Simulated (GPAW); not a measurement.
# OLYP-D4/real-space grid (scalar-relativistic datasets, solver steps 2) run of SnN2H4 (SMILES [NH2][Sn][NH2])

Wanted: an energy scan of SnN2H4. The job is set up through an ASE script.

The calculation is run with GPAW 26.7.0.

2 further runs of the same task are left out: 2 set aside as unsound or not needed.

## (1) Starting point

SnN2H4 has 7 atoms, charge 0, and is taken as a singlet. As SMILES, `[NH2][Sn][NH2]`. Geometry: a GFN2-xTB relaxation, a rough one for these elements and not checked as a minimum. This is one conformer, not always the lowest.

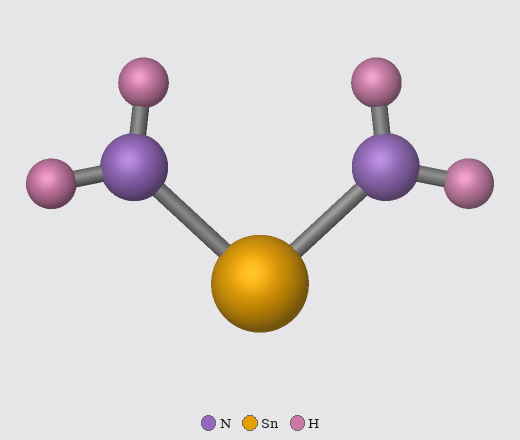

Viewed from a chosen angle; nitrogen purple, tin amber, hydrogen pink.

## (2) An energy scan at OLYP-D4/real-space grid (scalar-relativistic datasets, solver steps 2)

run.py reads:

```python
from ase.calculators.mixing import SumCalculator
from ase.io import Trajectory
from ase.io.zmatrix import parse_zmatrix
from dftd4.ase import DFTD4
from gpaw import GPAW, setup_paths
from gpaw.atom.configurations import parameters
from gpaw.atom.generator import Generator

# Geometry
zmat = """
N
Sn 1 r2
N 2 r3 1 a3
H 1 r4 2 a4 3 d4
H 1 r5 4 a5 2 d5
H 3 r6 2 a6 1 d6
H 3 r7 6 a7 2 d7
"""
values = dict(r2=2.04249, r3=2.042377, a3=94.51181, r4=1.009204, a4=126.36382, d4=0.04948, r5=1.008874, a5=107.657, d5=178.78966, r6=1.009131, a6=126.42087, d6=0.12049, r7=1.009792, a7=107.63052, d7=178.95728)
system = parse_zmatrix(zmat, defs=values)
system.center(vacuum=4.5)

# No datasets are shipped for this functional: make them
for symbol in ['H', 'N', 'Sn']:
    Generator(symbol, xcname='GGA_X_OPTX+GGA_C_LYP', scalarrel=True, nofiles=True, txt=None).run(**parameters[symbol])
setup_paths.insert(0, '.')

# DFT calculator
calc = GPAW(mode='fd',
            maxiter=100,
            eigensolver={'name': 'ppcg', 'niter': 2},
            xc='GGA_X_OPTX+GGA_C_LYP',
            symmetry='off',
            h=0.18,
            nbands=-10,
            txt='h4n2sn.txt')
system.calc = SumCalculator([DFTD4(method='OLYP'), calc])

traj = Trajectory('scan.traj', 'w')
energies = []
for value in [0.868, 0.908, 0.949, 0.979, 1.009, 1.039, 1.07, 1.11, 1.171, 1.251]:
    system.set_distance(0, 3, value, fix=0, indices=[3])
    energies.append(system.get_potential_energy())
    system.get_forces()
    traj.write(system)
    print(f'{value:8.3f} {energies[-1]:12.5f}')

print('Relative energies (eV):', [round(e - min(energies), 3) for e in energies])
```

Started as:

```sh
$ python run.py
```

Log:

```text
0.868    -33.75868
   0.908    -34.09399
   0.949    -34.29675
   0.979    -34.37367
   1.009    -34.40129
   1.039    -34.38855
   1.070    -34.34078
   1.110    -34.23749
   1.171    -34.01324
   1.251    -33.64445
Relative energies (eV): [np.float64(0.643), np.float64(0.307), np.float64(0.105), np.float64(0.028), np.float64(0.0), np.float64(0.013), np.float64(0.061), np.float64(0.164), np.float64(0.388), np.float64(0.757)]
```

h4n2sn.txt:

```text
__  _  _
 | _ |_)|_||  |
 |__||  | ||/\| - 26.7.0

units:  Angstrom and eV
cores:  1
OpenMP: False

Versions:
  Python: 3.12.14
  ASE:    3.29.0
  Numpy:  2.5.5
  Scipy:  1.18.1
  Libxc:  7.0.0

        _gpaw.cpython-312-x86_64-linux-gnu.so

Input parameters:
  mode=FD(),
  eigensolver=PPCG(niter=2, min_niter=1, max_buffer_mem=209715200, blocksize=None, rr_modulo=5, include_cg=True, promote_inner_dtype=False, tolerances=None),
  h=0.18,
  maxiter=100,
  nbands=-10,
  symmetry=Symmetry(point_group=False, time_reversal=False),
  xc=XC(name='GGA_X_OPTX+GGA_C_LYP')

Diagonalizing LCAO Hamiltonian
Converting LCAO to fd mode
         .------------------------------.
        /|                              |
       / |                              |
      /  |                              |
     /   |                              |
    /    |                              |
   /     |                              |
  /      |                              |
 *       |            H   H             |
 |       |              N               |
 |       |      HN    Sn                |
 |       .-----H------------------------.
 |      /                              /
 |     /                              /
 |    /                              /
 |   /                              /
 |  /                              /
 | /                              /
 |/                              /
 *------------------------------*

Atoms  # Å, Bohr magnetons
|   | symbol |        x |        y |        z |    initial magnetic moments |
|---|--------|----------|----------|----------|-----------------------------|
| 0 |      N | 5.098368 | 5.316267 | 4.519232 | ( 0.0000,  0.0000,  0.0000) |
| 1 |     Sn | 7.140858 | 5.316267 | 4.519232 | ( 0.0000,  0.0000,  0.0000) |
| 2 |      N | 7.301520 | 7.352315 | 4.519232 | ( 0.0000,  0.0000,  0.0000) |
| 3 |      H | 4.583721 | 6.015239 | 4.518628 | ( 0.0000,  0.0000,  0.0000) |
| 4 |      H | 4.505836 | 4.500000 | 4.540243 | ( 0.0000,  0.0000,  0.0000) |
| 5 |      H | 6.539144 | 8.013469 | 4.520939 | ( 0.0000,  0.0000,  0.0000) |
| 6 |      H | 8.162948 | 7.878862 | 4.500000 | ( 0.0000,  0.0000,  0.0000) |

Unit cell  # Å
| periodic |         x |         y |        z |   lengths |    angles |
|----------|-----------|-----------|----------|-----------|-----------|
|       no | 12.662948 |  0.000000 | 0.000000 | 12.662948 | 90.000000 |
|       no |  0.000000 | 12.513469 | 0.000000 | 12.513469 | 90.000000 |
|       no |  0.000000 |  0.000000 | 9.040243 |  9.040243 | 90.000000 |

Number of symmetries: 1
Symmetry operations  # r_c * U_cc + t_c -> r_c
|   | kind |            matrix            |
|---|------|------------------------------|
| 0 |  E   |  1, 0, 0,  0, 1, 0,  0, 0, 1 |

BZ-sampling:
  Number of BZ points: 1
  Number of IBZ points: 1

  Monkhorst-Pack size: [1, 1, 1]
  Monkhorst-Pack shift: [0, 0, 0]

K-points  # in reciprocal-cell coordinates
|   |                                coordinates |     weight |
|---|--------------------------------------------|------------|
| 0 | (  0.00000000,   0.00000000,   0.00000000) | 1.00000000 |

Uniform wave function grid shape: (np.int64(71), np.int64(67), np.int64(51))
Spin-components: 1 (collinear spins)
Bands:           24
Projectors:      28
Spin-degeneracy: 2
Datatype:        float64

  Storage: CPU
  Wave functions: 46_580_544 bytes (46_580_544 per core)

Parallelization:
  kpt:    1
  domain: 1
  band:   1

Density:
  Valence electrons: 28.0
  Components: 1
  Grid points: [72 68 52]
  Charge: 0.0  # |e|

Potential:
  Grid points: [72 68 52]

species:
  N:
    name:    Nitrogen
    Z:       7.0
    valence: 5
    core:    2
    charge:  0.0  # [|e|]
    file:    N.GGA_X_OPTX+GGA_C_LYP
    compensation charges:
      type: gauss
      rc: 0.18  # [Å]
      lmax: 2
    cutoffs:
      filter: 1.11  # [Å]
      core: 0.96  # [Å]
    projectors
    | kind |    occ | energy [eV] | rcut [Å] |
    |------|--------|-------------|----------|
    |   2s |  2.000 |     -18.711 |    0.603 |
    |   2p |  3.000 |      -6.990 |    0.529 |
    |    s |        |       8.501 |    0.603 |
    |    p |        |      20.221 |    0.529 |
    |    d |        |       0.000 |    0.577 |

    Using partial waves for N as LCAO basis

  Sn:
    name:    Tin
    Z:       50.0
    valence: 14
    core:    36
    charge:  0.0  # [|e|]
    file:    Sn.GGA_X_OPTX+GGA_C_LYP
    compensation charges:
      type: gauss
      rc: 0.38  # [Å]
      lmax: 2
    cutoffs:
      filter: 2.23  # [Å]
      core: 2.35  # [Å]
    projectors
    | kind |    occ | energy [eV] | rcut [Å] |
    |------|--------|-------------|----------|
    |   5s |  2.000 |     -10.315 |    1.201 |
    |   5p |  2.000 |      -3.448 |    1.270 |
    |   4d | 10.000 |     -26.134 |    1.185 |
    |    s |        |      16.897 |    1.201 |
    |    p |        |      23.763 |    1.270 |
    |    d |        |       1.078 |    1.185 |

    Using partial waves for Sn as LCAO basis

  H:
    name:    Hydrogen
    Z:       1.0
    valence: 1
    core:    0
    charge:  0.0  # [|e|]
    file:    H.GGA_X_OPTX+GGA_C_LYP
    compensation charges:
      type: gauss
      rc: 0.15  # [Å]
      lmax: 2
    cutoffs:
      filter: 0.85  # [Å]
      core: 0.53  # [Å]
    projectors
    | kind |    occ | energy [eV] | rcut [Å] |
    |------|--------|-------------|----------|
    |   1s |  1.000 |      -6.487 |    0.476 |
    |    s |        |      20.724 |    0.476 |
    |    p |        |       0.000 |    0.476 |

    Using partial waves for H as LCAO basis

Reference energy: -171093.544002  # eV

eigensolver:
  PPCG
  Converge bands: occupied
  niter=2

density mixing:
  MSR1-Mixer
  Pratt-step length: 0.05
  Maximum mixing coefficient: 0.75
  Old densities: 10
  SVD Regularization: 0.005
  Good broyden scale: 1.0
  Trust region scale: 1.0
  Backstep threshold: 4.0
  History deletion threshold: 6.0
  Fourier metric: weight=20.0, sigma=0.015

occupation numbers:
  # Zero width

FastPoissonSolver using
    Stencil: 6*3+1=19 point O(h^6) finite-difference Laplacian
    FFT axes: []
    FST axes: [np.int64(2), np.int64(1), np.int64(0)]

xc functional:
  name: GGA_X_OPTX+GGA_C_LYP with 2 nearest neighbor stencil
interpolation: tri-quintic # 5. degree polynomial

Initialization done in: 1.844 s

convergence criteria:
- Maximum [total energy] change in last 3 cyles: 0.0005 eV / valence electron
- Maximum integral of absolute [dens]ity change: 0.0001 electrons / valence electron
- Maximum integral of absolute [eigenst]ate change: 4e-08 eV^2 / valence electron
maximum number of iterations: 100

SCF iterations
|iter     |     time |      energy | eigst |  dens |
|---------|----------|-------------|-------|-------|
|iter:   1| 00:00:03 |  -40.206602 | +1.04 |       |
|iter:   2| 00:00:04 |  -38.521491 | -0.22 | -0.71 |
|iter:   3| 00:00:06 |  -33.443220 | +0.41 | -0.75 |
|iter:   4| 00:00:08 |  -33.211192 | +0.14 | -1.27 |
|iter:   5| 00:00:09 |  -33.187415 | -0.91 | -1.59 |
|iter:   6| 00:00:11 |  -33.182182 | -1.77 | -2.26 |
[... 8 lines of this table left out ...]
|iter:  15| 00:00:25 |  -33.181804c| -7.19 | -5.73c|
|iter:  16| 00:00:26 |  -33.181804c| -7.57c| -6.14c|

Converged in 16 steps
SCF loop duration: 25.016 s (1.563 s/step)
Energy contributions relative to reference atoms: (reference = -171093.544002)

Energy contributions:
  Kinetic:          48.609688
  Coulomb:         -49.250812
  Zero:              0.716534
  External:          0.000000
  Xc:              -33.257214
  Entropy:           0.000000
  Spinorbit:         0.000000
  ----------------------------
  Free energy:     -33.181804
[... cut ...]
:26 |  -34.310428 | -2.24 | -2.11 |
|iter:   4| 00:02:28 |  -33.902621 | -2.19 | -2.55 |
|iter:   5| 00:02:30 |  -33.652546 | -2.81 | -2.95 |
|iter:   6| 00:02:32 |  -33.470927 | -3.92 | -3.17 |
|iter:   7| 00:02:33 |  -33.442461 | -4.87 | -3.87 |
|iter:   8| 00:02:35 |  -33.440965 | -5.79 | -4.30c|
|iter:   9| 00:02:37 |  -33.437626c| -6.44 | -4.63c|
|iter:  10| 00:02:39 |  -33.438573c| -7.26 | -5.07c|
|iter:  11| 00:02:40 |  -33.438464c| -7.71c| -5.57c|

Converged in 11 steps
SCF loop duration: 18.646 s (1.695 s/step)
Energy contributions relative to reference atoms: (reference = -171093.544002)

Energy contributions:
  Kinetic:          34.518745
  Coulomb:         -39.030425
  Zero:              0.692268
  External:          0.000000
  Xc:              -29.619052
  Entropy:           0.000000
  Spinorbit:         0.000000
  ----------------------------
  Free energy:     -33.438464
  Extrapolated:    -33.438464

dipole moment: (-0.026632, 0.047262, 0.000611)  # |e|*Ang

Fermi level: -3.455
Eigenvalues  # (at kpt = [0.000, 0.000, 0.000])
| band index |      eig [eV] | occ [0-2] |
|------------|---------------|-----------|
|          0 |       -25.498 |     2.000 |
|        ... |               |           |
|          6 |       -19.473 |     2.000 |
|          7 |       -11.604 |     2.000 |
|          8 |       -11.150 |     2.000 |
|          9 |       -10.468 |     2.000 |
|         10 |        -8.525 |     2.000 |
|         11 |        -5.968 |     2.000 |
[... 8 lines of this table left out ...]
|         20 |         1.122 |     0.000 |
|         21 |         1.166 |     0.000 |
|        ... |               |           |
|         23 |         1.523 |     0.000 |

Gap: 3.418 eV
Transition (v -> c):
  (s=0, k=0, n=13, [0.00, 0.00, 0.00]) -> (s=0, k=0, n=14, [0.00, 0.00, 0.00])
No difference between direct/indirect transitions
vacuum-level: 0.000  # V

Forces  # eV/Ang
|        x |        y |        z |
|----------|----------|----------|
| -2.49576 |  3.54359 | -0.00674 |  # N    0
|  0.09356 | -0.06389 | -0.00010 |  # Sn   1
|  0.09356 |  0.21230 | -0.00762 |  # N    2
|  2.49050 | -3.36508 |  0.00641 |  # H    3
| -0.06093 | -0.17195 |  0.00943 |  # H    4
| -0.29110 | -0.00545 |  0.00096 |  # H    5
|  0.22385 | -0.16426 | -0.00188 |  # H    6

Force computation time: 0.084  # s
         .------------------------------.
        /|                              |
       / |                              |
      /  |                              |
     /   |                              |
    /    |                              |
   /     |                              |
  /      |                              |
 *       |            H   H             |
 |       |      H       N               |
 |       |       N    Sn                |
 |       .-----H------------------------.
 |      /                              /
 |     /                              /
 |    /                              /
 |   /                              /
 |  /                              /
 | /                              /
 |/                              /
 *------------------------------*

Atoms  # Å, Bohr magnetons
|   | symbol |        x |        y |        z |    initial magnetic moments |
|---|--------|----------|----------|----------|-----------------------------|
| 0 |      N | 5.098368 | 5.316267 | 4.519232 | ( 0.0000,  0.0000,  0.0000) |
| 1 |     Sn | 7.140858 | 5.316267 | 4.519232 | ( 0.0000,  0.0000,  0.0000) |
| 2 |      N | 7.301520 | 7.352315 | 4.519232 | ( 0.0000,  0.0000,  0.0000) |
| 3 |      H | 4.356637 | 6.323657 | 4.518362 | ( 0.0000,  0.0000,  0.0000) |
| 4 |      H | 4.505836 | 4.500000 | 4.540243 | ( 0.0000,  0.0000,  0.0000) |
| 5 |      H | 6.539144 | 8.013469 | 4.520939 | ( 0.0000,  0.0000,  0.0000) |
| 6 |      H | 8.162948 | 7.878862 | 4.500000 | ( 0.0000,  0.0000,  0.0000) |

Unit cell  # Å
| periodic |         x |         y |        z |   lengths |    angles |
|----------|-----------|-----------|----------|-----------|-----------|
|       no | 12.662948 |  0.000000 | 0.000000 | 12.662948 | 90.000000 |
|       no |  0.000000 | 12.513469 | 0.000000 | 12.513469 | 90.000000 |
|       no |  0.000000 |  0.000000 | 9.040243 |  9.040243 | 90.000000 |

Initialization done in: 0.614 s

convergence criteria:
- Maximum [total energy] change in last 3 cyles: 0.0005 eV / valence electron
- Maximum integral of absolute [dens]ity change: 0.0001 electrons / valence electron
- Maximum integral of absolute [eigenst]ate change: 4e-08 eV^2 / valence electron
maximum number of iterations: 100

SCF iterations
|iter     |     time |      energy | eigst |  dens |
|---------|----------|-------------|-------|-------|
|iter:   1| 00:02:42 |  -34.702449 | -1.02 |       |
|iter:   2| 00:02:44 |  -34.611683 | -2.18 | -1.94 |
|iter:   3| 00:02:46 |  -34.138094 | -2.08 | -2.01 |
|iter:   4| 00:02:47 |  -33.625871 | -2.00 | -2.46 |
|iter:   5| 00:02:49 |  -33.350645 | -2.72 | -2.84 |
|iter:   6| 00:02:51 |  -33.120900 | -3.79 | -3.05 |
|iter:   7| 00:02:53 |  -33.069202 | -4.53 | -3.65 |
|iter:   8| 00:02:54 |  -33.073704 | -5.37 | -3.99 |
|iter:   9| 00:02:56 |  -33.066510c| -5.99 | -4.36c|
|iter:  10| 00:02:57 |  -33.067528c| -6.98 | -4.88c|
|iter:  11| 00:02:59 |  -33.067478c| -7.57c| -5.23c|

Converged in 11 steps
SCF loop duration: 17.748 s (1.613 s/step)
Energy contributions relative to reference atoms: (reference = -171093.544002)

Energy contributions:
  Kinetic:          32.724844
  Coulomb:         -37.533193
  Zero:              0.689171
  External:          0.000000
  Xc:              -28.948300
  Entropy:           0.000000
  Spinorbit:         0.000000
  ----------------------------
  Free energy:     -33.067478
  Extrapolated:    -33.067478

dipole moment: (-0.012768, 0.045284, 0.000577)  # |e|*Ang

Fermi level: -3.452
Eigenvalues  # (at kpt = [0.000, 0.000, 0.000])
| band index |      eig [eV] | occ [0-2] |
|------------|---------------|-----------|
|          0 |       -25.515 |     2.000 |
|        ... |               |           |
|          6 |       -19.323 |     2.000 |
|          7 |       -11.604 |     2.000 |
|          8 |       -11.141 |     2.000 |
|          9 |       -10.189 |     2.000 |
|         10 |        -8.517 |     2.000 |
|         11 |        -5.961 |     2.000 |
[... 8 lines of this table left out ...]
|         20 |         1.027 |     0.000 |
|         21 |         1.155 |     0.000 |
|        ... |               |           |
|         23 |         1.521 |     0.000 |

Gap: 3.402 eV
Transition (v -> c):
  (s=0, k=0, n=13, [0.00, 0.00, 0.00]) -> (s=0, k=0, n=14, [0.00, 0.00, 0.00])
No difference between direct/indirect transitions
vacuum-level: 0.000  # V

Forces  # eV/Ang
|        x |        y |        z |
|----------|----------|----------|
| -2.81745 |  4.16960 | -0.01077 |  # N    0
|  0.05842 | -0.01928 |  0.00021 |  # Sn   1
|  0.11866 |  0.20164 | -0.00775 |  # N    2
|  2.92259 | -4.06388 |  0.00903 |  # H    3
| -0.15539 | -0.13516 |  0.01088 |  # H    4
| -0.29813 | -0.01461 |  0.00108 |  # H    5
|  0.22535 | -0.16293 | -0.00193 |  # H    6

Force computation time: 0.081  # s

timing:  # [seconds]
  Total:  179.121  # ━━━━━━━━━━━━━━━━━━━━━━━━━━━━━━━━━━━━━━━━━━━━━━━━━━━━━━━━
  Init:     1.844  # ╸
  SCF:    170.950  # ━━━━━━━━━━━━━━━━━━━━━━━━━━━━━━━━━━━━━━━━━━━━━━━━━━━━━╸
  Forces:   0.823  # ╸
  Move:     5.403  # ━╸
```

It took 3 min on 1 thread of Intel Xeon 6975P-C (Granite Rapids), shared host; peak memory 0.87 GiB.

The scan, from its lowest point:

```tsv
N1–H4 (Å)	energy (kJ/mol)
0.868	62.0
0.908	29.6
0.949	10.1
0.979	2.7
1.009	0.0
1.039	1.2
1.070	5.8
1.110	15.8
1.171	37.4
1.251	73.0
```

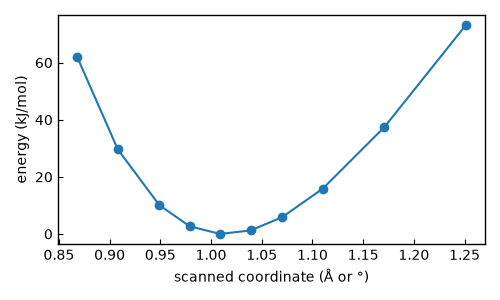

Energy along the scan.
